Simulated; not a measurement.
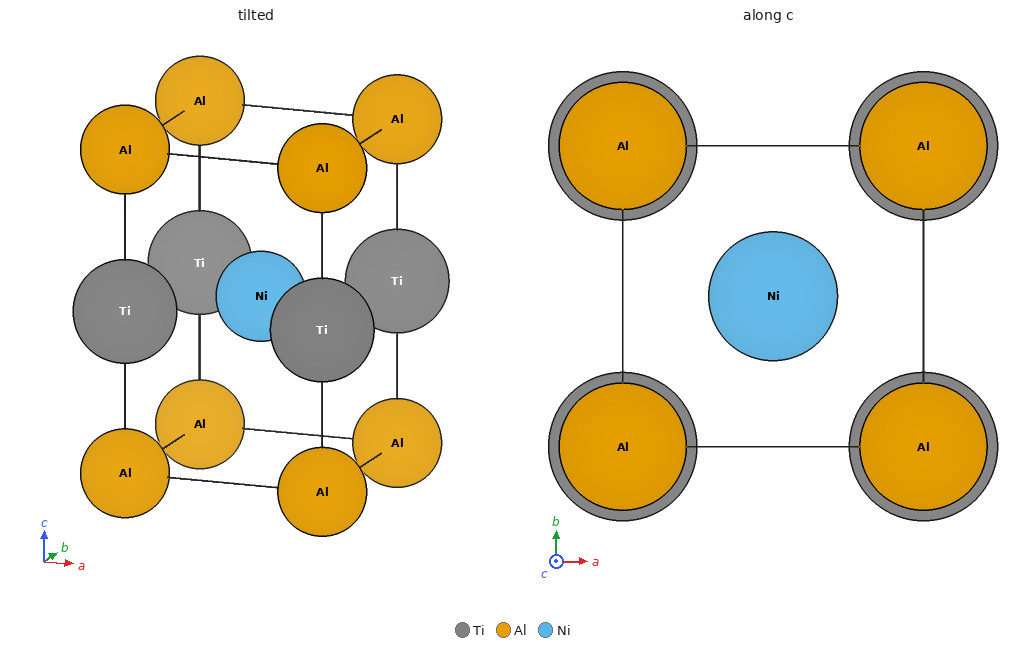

Drawn in the spheres-only manner and seen slightly off an axis and along the c axis. Lines trace the edges of the conventional unit cell. Cell: a = 3.33 Å, b = 3.33 Å, c = 5.27 Å, α = 90.00°, β = 90.00°, γ = 90.00°.

It goes back to a random cell made by a generator, so it need not be a real form of the compound. Earlier steps of the study may have refined or changed the cell and positions. It went into a calculation with the program.

Characterise what is shown.

Answer. Composition: TiAlNi. Space group: P4/mmm (No. 123). Lattice: primitive tetragonal. Atoms per cell: 3 (1 Ti, 1 Al, 1 Ni). Ti is surrounded by four Ni and two Al in a distorted octahedral arrangement (about 2.4 Å to Ni, 2.6 Å to Al). Al bonds to two Ti in a linear arrangement at about 2.6 Å. The Ni atoms are each bonded to four Ti in a square planar arrangement at about 2.4 Å. Not all metal-metal contacts are counted.

Calculation details: DFT PBE, scalar-relativistic, plane waves, PAW; plane-wave cutoff 420 eV, a 14×14×10 k-point grid, Gaussian smearing of 0.1 eV, no spin polarisation (a spin-restricted run, not always the ground state).

What is the electronic character?

Answer. A metal: bands cross the Fermi level.

Predict the Bader charges.

Answer. Ti +0.85 e; Al +0.13 e; Ni -0.99 e.

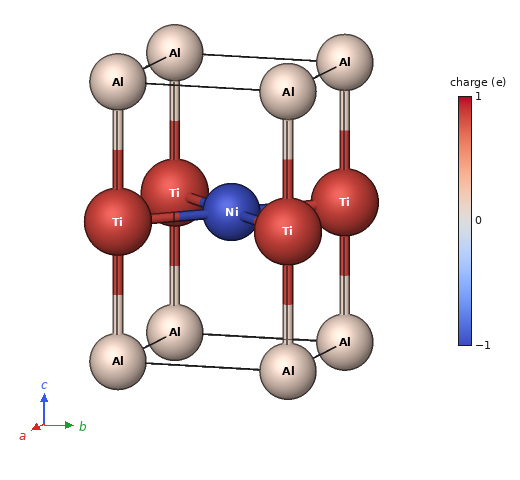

The atoms coloured by those charges. The run's cell of 3 atoms is drawn.

Is the structure in equilibrium?

Answer. Yes. All forces vanish to within 0.01 eV/Å. The pressure is 0.0 GPa, close to zero.

Timing: the PBE single point behind this (3 atoms in its input) took 47 s of wall time on one thread of Intel Xeon Platinum 8488C (Sapphire Rapids), with a peak memory of 0.64 GiB. The command was `dft run input.yaml --threads 1 --pin off --max-ram 2560MiB --backend cpu --events-out ev --progress --plain --runs-dir out`. The host was shared with other jobs. The program was a development build.
